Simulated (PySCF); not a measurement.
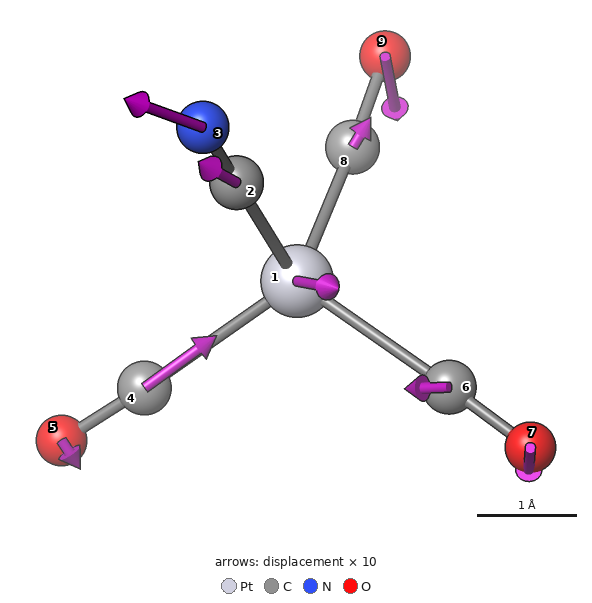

This is a relaxation of PtC$_{4}$NO$_{3}$ (charge −1). The starting structure is drawn; purple arrows show the displacements, 10 times their true length. The two geometries are superimposed by the best rigid fit.

The picture is a ball-and-stick view, seen at a tilt.

The start comes from GFN2-xTB. Its atoms were then displaced at random by about 0.03 Å.

The calculation used PBE0-D3(BJ)/def2-SVP geometry optimisation, gas phase in PySCF. 

Q: What did the optimiser do to the structure, and how much energy did it gain?

A: Over 14 geometry steps the energy falls by 81.7 kJ/mol. The largest move after the best rigid fit is that of N3, 0.12 Å. Largest moves by element: N 0.12 Å, O 0.11 Å, C 0.09 Å, Pt 0.09 Å. Near-neighbour distances that change, for instance: Pt1–C6 2.047 → 1.936 Å, C4–O5 1.060 → 1.152 Å, Pt1–C8 1.867 → 1.935 Å, Pt1–C4 1.974 → 1.936 Å. Bond angles that change, for instance: C2–Pt1–C6 99.3° → 104.0°, C4–Pt1–C8 118.7° → 114.4°, Pt1–C4–O5 175.4° → 179.2°.

Limits of the set-up: the basis has no diffuse functions, which an anion needs.

The PBE0-D3(BJ)/def2-SVP geometry optimisation behind this (9 atoms in its input) took 7.3 min of wall time on one thread of Intel Xeon at 2.5 GHz, with a peak memory of 0.56 GiB. The host was shared, so the time is rough.
